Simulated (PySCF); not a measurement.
## Run report: C₄H₉GaO, NMR shielding calculation

The run: NMR shielding calculation of C₄H₉GaO. Method and program: GIAO PBE0/pcSseg-1 NMR shielding, non-relativistic, gas phase (PySCF 2.14.0).

The geometry comes from this level: GFN2-xTB, coordinate held. Figures and captions count atoms from 1; the log counts them from 0 in places.

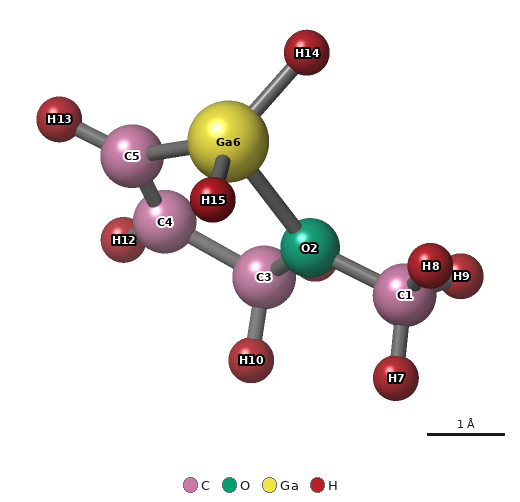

*The structure as given in the input (ball-and-stick view, seen at a tilt; atoms are numbered from 1 in the order of the input). Sticks mark near contacts.*

Bond lengths as drawn: C–C 1.33 to 1.50 Å, C–Ga 2.01 Å, C–H 1.09 to 1.10 Å, C–O 1.41 to 1.42 Å, Ga–H 1.56 Å and Ga–O 2.08 Å.

## Input
```
{"job": {"kind": "nmr", "xc": "PBE0", "basis": "pcSseg-1", "every": 1, "pop": false}, "charge": 0, "multiplicity": 1}
C      1.980501     0.223702     0.150162
O      0.574154     0.144297     0.068724
C      0.073872    -1.115126    -0.355632
C     -1.426912    -1.049747    -0.388603
C     -2.085582     0.061090    -0.061677
Ga    -0.880042     1.577453     0.456103
H      2.370128    -0.503538     0.870435
H      2.216302     1.232986     0.487933
H      2.438963     0.049322    -0.829073
H      0.407922    -1.900434     0.339675
H      0.468323    -1.354596    -1.355082
H     -1.900454    -1.977216    -0.697927
H     -3.170439     0.015649    -0.114241
H     -0.472548     2.697670    -0.548976
H     -0.570982     1.930877     1.943318
```

The first line tells a small driver script what to run in PySCF; the rest is the geometry in Å.

Machine: 1 CPU thread, shared host.

Run as:
```bash
OMP_NUM_THREADS=1 python <driver script> task.json out
```

## What the program printed
```
coarse grid: 55568 points
cycle   1  E = -2157.0071874723  dE =  9.003e-02  |g| = 1.038e+00  |ddm| = 3.469e+00
cycle   2  E = -2156.9253056481  dE =  8.188e-02  |g| = 1.248e+00  |ddm| = 1.216e+00
cycle   3  E = -2157.1110494186  dE = -1.857e-01  |g| = 1.425e-01  |ddm| = 7.918e-01
cycle   4  E = -2157.1141156646  dE = -3.066e-03  |g| = 7.315e-02  |ddm| = 1.236e-01
cycle   5  E = -2157.1150326897  dE = -9.170e-04  |g| = 9.621e-03  |ddm| = 5.537e-02
cycle   6  E = -2157.1150501670  dE = -1.748e-05  |g| = 5.349e-03  |ddm| = 1.196e-02
cycle   7  E = -2157.1150565202  dE = -6.353e-06  |g| = 6.423e-04  |ddm| = 4.297e-03
final grid: 117680 points
cycle   8  E = -2157.1150388827  dE = -2.872e-08  |g| = 8.059e-04  |ddm| = 2.011e-03
cycle   9  E = -2157.1150387195  dE =  1.632e-07  |g| = 1.233e-03  |ddm| = 1.482e-03
cycle  10  E = -2157.1150390103  dE = -2.908e-07  |g| = 1.005e-04  |ddm| = 8.679e-04
cycle  11  E = -2157.1150390126  dE = -2.308e-09  |g| = 3.243e-05  |ddm| = 1.155e-04
cycle  12  E = -2157.1150390128  dE = -1.910e-10  |g| = 5.831e-06  |ddm| = 2.354e-05
```

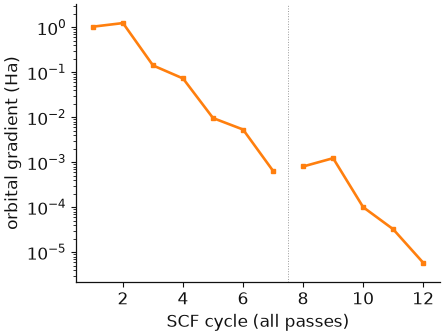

*Convergence of the self-consistent field: orbital gradient against the SCF cycle. The dotted line marks the change from a coarse to the final integration grid.*

The first 7 cycles use a coarse grid, the final grid takes over at cycle 8, and the field converges after 12 cycles in all.

```
converged SCF energy = -2157.1150390128

GIAO shielding tensors (ppm)
atom      isotropic    diamagn.    paramagn.     s11        s22        s33       span
  0 C      126.078     243.573    -117.495     93.862     98.874    185.498     91.636
  1 O      328.391     403.497     -75.105    279.971    342.235    362.969     82.998
  2 C      103.773     247.446    -143.673     70.892     87.712    152.715     81.823
  3 C       45.036     256.243    -211.207    -72.888     73.083    134.912    207.800
  4 C       36.124     259.170    -223.047    -83.082     22.062    169.392    252.474
  5 Ga    1398.925    2637.709   -1238.784   1353.944   1363.161   1479.670    125.726
  6 H       28.133      28.866      -0.734     24.512     25.130     34.755     10.243
  7 H       27.459      29.011      -1.551     22.334     26.012     34.033     11.699
  8 H       28.126      28.856      -0.729     24.517     25.118     34.744     10.226
  9 H       27.316      30.778      -3.462     23.518     26.003     32.428      8.910
 10 H       27.305      30.763      -3.458     23.521     25.988     32.406      8.885
 11 H       25.209      30.138      -4.929     23.375     24.158     28.096      4.721
 12 H       24.623      29.994      -5.371     23.149     24.897     25.825      2.676
 13 H       26.495      29.120      -2.625     19.983     22.905     36.597     16.614
 14 H       26.487      29.111      -2.624     19.979     22.892     36.590     16.611
```

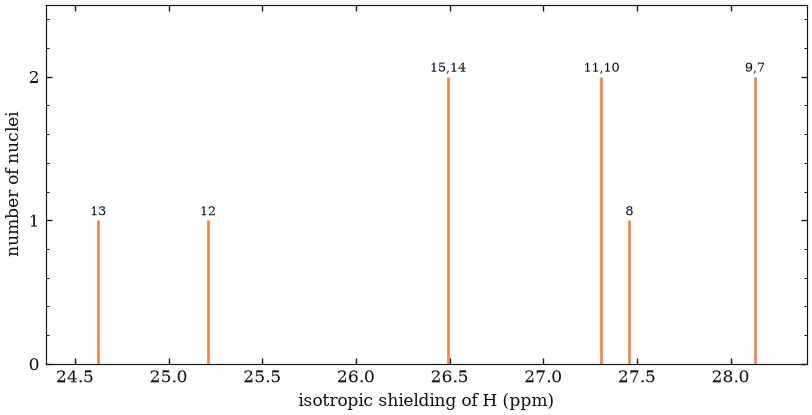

*Isotropic shieldings of the hydrogen nuclei in this fixed geometry, labelled by atom number; shielding grows to the right, so chemical shift grows to the left.*

The least shielded is H13 (24.6 ppm), the most shielded H7 (28.1 ppm).

## Key numbers

| quantity | value |
| --- | --- |
| outcome | converged |
| total energy | −2157.115039 hartree |
| HOMO | −6.91 eV |
| LUMO | 0.36 eV |
| dipole moment | 4.08 D |
| isotropic shielding, C | 36.1 to 126.1 ppm |
| isotropic shielding, O | 328.4 ppm |
| isotropic shielding, Ga | 1398.9 ppm |
| isotropic shielding, H | 24.6 to 28.1 ppm |
| wall time | 19 s |
| peak memory | 0.85 GiB |

## Remarks

Spin–orbit coupling is left out, which matters for the heavy atoms.

Hardware: one thread of Arm Neoverse V1. The machine was shared with other jobs.
